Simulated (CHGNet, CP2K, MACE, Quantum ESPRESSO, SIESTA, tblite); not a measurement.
# Which site? A vacancy of W in twisted 2H-WTe2 bilayer, 38.21° (42 atoms), by several methods

Aim: compare the energies of a vacancy of W at unlike sites of twisted 2H-WTe2 bilayer, 38.21° (42 atoms), with plane waves as the reference.

Results are calculated, not measured.

### Step 1. Set-up

The cell holds 42 atoms (14 W and 28 Te), with edges of 9.31, 9.31 and 24.91 Å. Recipe: 2H-WTe2 (a = 3.52 Å) under 2H-WTe2 (a = 3.52 Å), bilayer, commensurate cell of 7 unit cells a layer, twist 38.21 deg; facing planes 3.67 Å apart; 14 Å of vacuum; layers as built, displaced by a Gaussian of 0.01 Å. Then the atoms were relaxed with MACE MP-0b3 medium in the fixed cell. Regions: layer 1, 21 atoms; layer 2, 21 atoms.

### Step 2. The reference input

Quantum ESPRESSO 7.5: Kohn-Sham DFT, PBE+D3(BJ), SSSP efficiency 1.3.0 pseudopotentials, plane waves. Its input, pw.in, for the unchanged cell:

```
&control
  calculation = 'scf'
  pseudo_dir = './pseudo'
  outdir = './tmp'
  disk_io = 'none'
  tprnfor = .true.
/
&system
  ibrav = 0
  nat = 42
  ntyp = 2
  ecutwfc = 45
  ecutrho = 360
  nosym = .true.
  occupations = 'smearing'
  smearing = 'fd'
  degauss = 0.003675
  vdw_corr = 'dft-d3'
  dftd3_version = 4
  dftd3_threebody = .false.
/
&electrons
  conv_thr = 2.1e-07
  electron_maxstep = 100
  mixing_beta = 0.2
  mixing_mode = 'local-TF'
  diagonalization = 'david'
/
ATOMIC_SPECIES
W 183.840 W.upf
Te 127.600 Te.upf
CELL_PARAMETERS angstrom
9.31300 0.00000 0.00000
-4.65650 8.06529 0.00000
0.00000 0.00000 24.91000
ATOMIC_POSITIONS crystal
W 0.17124 0.21948 0.34435
Te 0.24018 0.05033 0.42088
Te 0.24033 0.05106 0.26793
W 0.33370 0.66675 0.34470
[... 36 atom lines left out ...]
Te 0.95036 0.76008 0.73256
Te 0.95152 0.76018 0.57882
K_POINTS gamma
```

```console
$ OMP_NUM_THREADS=1 mpirun -np 2 pw.x -in pw.in > output.txt
```

The job ended after 7.1 min (2 MPI ranks of Arm Neoverse V1, shared host; peak memory 5.4 GiB; 14 min of CPU time).

It converged with an r.m.s. force component of 0.27 eV/Å.

### Step 3. Levels of theory

The levels share the cells and solve them as single points, though not every level runs every cell. CPU time is summed over a level's finished runs, on a host shared with the other runs, so it is rough; the force column is the median over cells of the r.m.s. difference of force components from the reference.

| level | basis or training data | k-points | runs finished | CPU time | peak memory (GiB) | force difference (meV/Å) |
| --- | --- | --- | --- | --- | --- | --- |
| QE, PBE+D3(BJ) | plane waves, SSSP efficiency, 45/360 Ry | Γ | 4 of 4 | 74 min | 5.4 | reference |
| CP2K double zeta, BLYP+D3(BJ) | DZVP-MOLOPT-SR, GTH-BLYP potentials, 600 Ry | Γ | 3 of 3 | - | - | 189 |
| tblite GFN1-xTB | tight binding with its own dispersion term | Γ | 3 of 3 | - | - | 270 |
| CHGNet 0.3.0 | trained on PBE(+U) plane-wave data | - | 4 of 4 | - | - | 255 |
| MACE MP-0b3 medium | trained on PBE(+U) plane-wave data | - | 4 of 4 | - | - | 238 |

The reference's own r.m.s. force component runs from 235 to 266 meV/Å over these cells. MACE MP-0b3 medium relaxed the atoms, so in the cells that it relaxed its own forces are small, and its entry isn't an independent test there.

### Step 4. The sites

Each changed cell was relaxed with MACE MP-0b3 medium before the single points. Neighbours are the site's nearest atoms before the change.

```csv
site,nearest atoms,their mean distance (Å),atoms within 6 Å,region,largest move on relaxing (Å),longest force left in the reference (eV/Å)
W40,Te6,2.73,33,layer 2,0.34,0.69
W4,Te6,2.74,30,layer 1,0.39,0.68
W13,Te6,2.75,32,layer 1,0.45,0.70
```

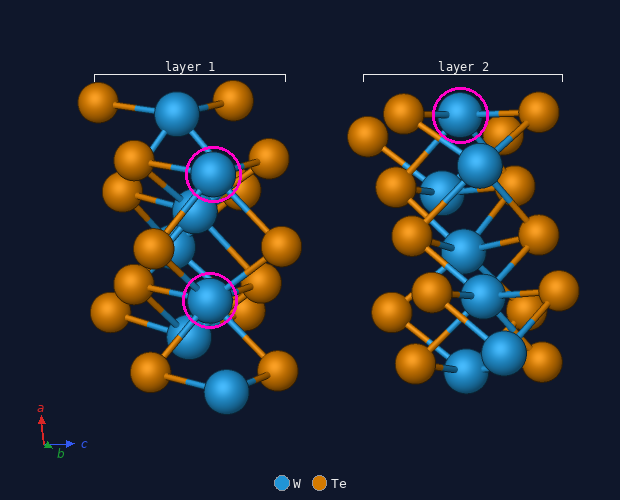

The unchanged cell with the tried sites ringed (tungsten blue, tellurium orange).

### Step 5. Site energies

All changed cells hold the same atoms, so within one level their energies compare with no chemical potential. Energies in eV, less that of W40, the reference's cheapest site; the last column is the largest deviation from the reference once each row's mean is taken off.

```csv
level,W40,W4,W13,cheapest,largest deviation
"QE, PBE+D3(BJ)",0.00,0.02,0.04,W40,-
"CP2K double zeta, BLYP+D3(BJ)",0.00,0.04,0.04,W40,0.01
tblite GFN1-xTB,0.00,0.02,0.05,W40,0.01
CHGNet 0.3.0,0.00,0.03,0.03,W40,0.01
MACE MP-0b3 medium,0.00,0.03,0.03,W40,0.02
```

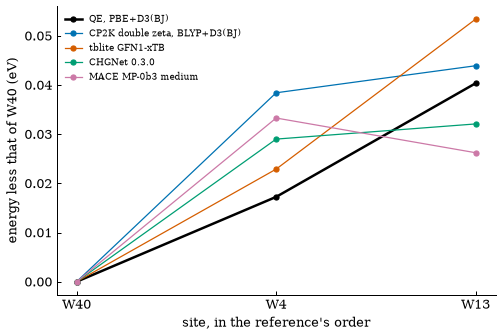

Site energies by level.

### Step 6. Outcome

In the reference the cheapest site is W40 (Te6, layer 2) and the dearest W13 (Te6, layer 1), 0.040 eV higher, a spread too small to rank at these residual forces. All levels stay within 0.02 eV of the reference. The reference's gap of 1.05 eV in the unchanged cell becomes 0.26 eV between partly filled levels and the next empty one (W40), 0.25 eV between partly filled levels and the next empty one (W4) and 0.22 eV between partly filled levels and the next empty one (W13).

**Limits.** The geometries are those of MACE MP-0b3 medium; forces of up to 0.70 eV/Å remain in the reference, so relaxing in DFT would lower the energies, by amounts that can differ from site to site and can change the order. For MACE MP-0b3 medium alone these are relaxed energies. Defects interact with their periodic images. Only 3 of the 14 W sites are compared. Learned potentials don't solve for electrons, so the charge or spin state of a defect can't be set in them. The reference samples only Γ, in a cell whose shortest periodic width is 8 Å. Spin–orbit coupling is left out, which matters for the levels of the heavy elements. The reference isn't exact: its cutoffs and mesh weren't converged further here. The learned potentials mimic data converged in k, so the sampling error of the reference's coarse mesh counts against them here, while programs on the same mesh share it. MACE MP-0b3 medium has no dispersion term, so gaps between layers after its relaxation can differ from those built and from the real ones. The slab repeats along its normal with no dipole correction. The reference has no spin polarisation, so local moments can't form. Where levels are smeared, the DFT runs use Fermi–Dirac occupations at 580 K (0.05 eV), and energies are free energies.

[Logs are printed without paths, hosts, clocks, repeated set-up lines and the standing remarks that a program may print on its own settings, such as how far it seeks lower states.]

[Hosts, paths, dates, database ids (printed as entryN), source tags and the programs' standing remarks are cut or masked in the printed files.]
